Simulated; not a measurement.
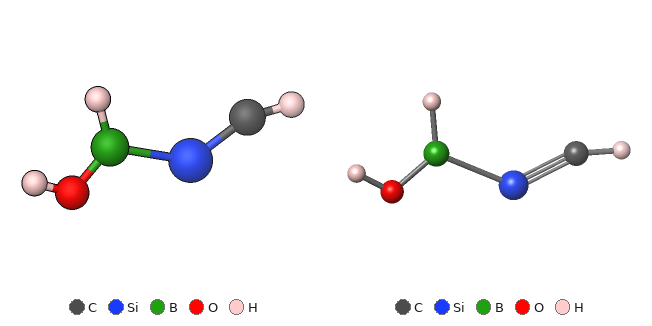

Both panels show the same species.

Computed geometry: PBE0-D4/def2-TZVP optimisation. No frequency run is at hand to confirm it as a minimum.

> What is the molecular formula?

CH₃BOSi, 7 atoms: 1 carbon, 3 hydrogen, 1 boron, 1 oxygen and 1 silicon.

> How many bonds of each kind are drawn?

1 C–Si, 1 B–Si, 1 B–O, 1 C–H, 1 B–H, 1 O–H.

More results for the same structure follow; atom numbers are the same in all pictures, views and colours differ.

Geometry

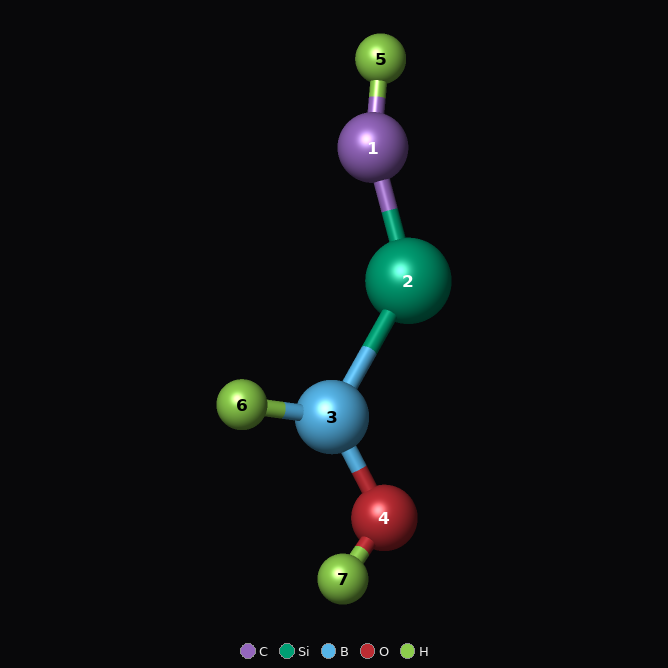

Atoms carry their numbers in the input. No frequency run is at hand to confirm it as a minimum.

Which atoms are bonded, and how long are the bonds?

| bond | length (Å) | order |
| --- | --- | --- |
| C1–Si2 | 1.626 | triple |
| C1–H5 | 1.077 | single |
| Si2–B3 | 2.012 | single |
| B3–O4 | 1.342 | single |
| B3–H6 | 1.197 | single |
| O4–H7 | 0.962 | single |

Dipole moment

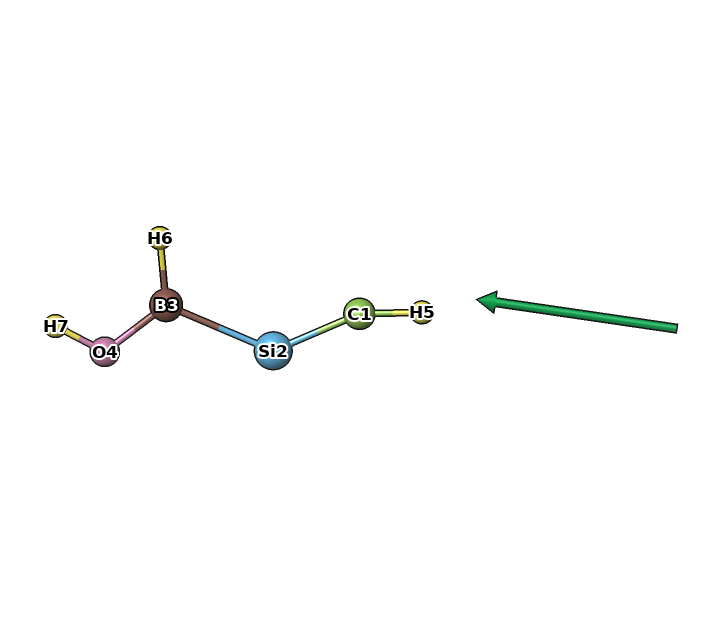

The arrow beside the molecule shows the direction of the dipole moment, from the negative to the positive end (its length means nothing). No frequency run is at hand to confirm it as a minimum. Properties computed with RKS PBE0-D4/def2-TZVP.

> Estimate the dipole moment.

3.36 D; it points from the side of H5 to the side of H7 (the outermost atoms at the two ends).

Charges

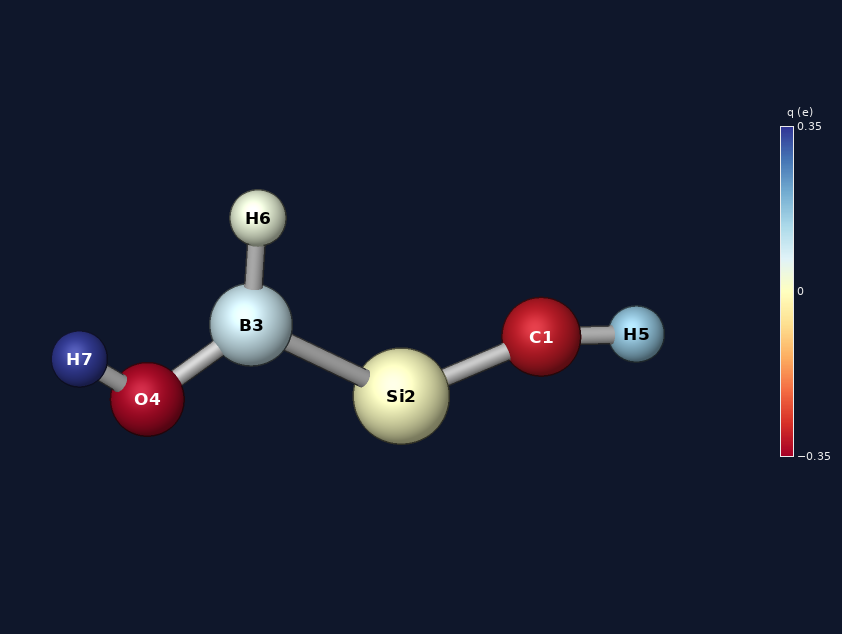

Atoms are coloured by their Mulliken charges. No frequency run is at hand to confirm it as a minimum. Level of theory: RKS PBE0-D4/def2-TZVP.

> Which atom carries the highest charge (most positive or least negative)?

H7 (0.34 e).

> And the lowest?

O4 (−0.34 e).

Give the Mulliken charges atom by atom.

```
atom  value (e)
  C1      −0.31
 Si2       0.00
  B3       0.09
  O4      −0.34
  H5       0.17
  H6       0.04
  H7       0.34
```

Electronic properties

No frequency run is at hand to confirm it as a minimum. Method: RKS PBE0-D4/def2-TZVPP.

Predict the main results.

- HOMO energy (Kohn–Sham orbital): −6.51 eV
- LUMO energy (Kohn–Sham orbital): −2.18 eV
- HOMO–LUMO gap: 4.33 eV
- dispersion correction: −10.3 kJ/mol

Mulliken values depend strongly on the basis set and can even reverse the polarity of a bond.

Wall times with 7 atoms in the input: PBE0-D4/def2-TZVPP, 0.8 s; PBE0-D4/def2-TZVP relaxation, 10 s. They ran on 2 threads of AMD EPYC 9R45. Launch command: `dft run in.yaml --threads 2 --pin off --events-out ev --progress --plain --max-ram 4352MiB`. The times give a sense of scale, and aren't a controlled comparison. The hosts were shared, so the times are rough. The program was a development build.
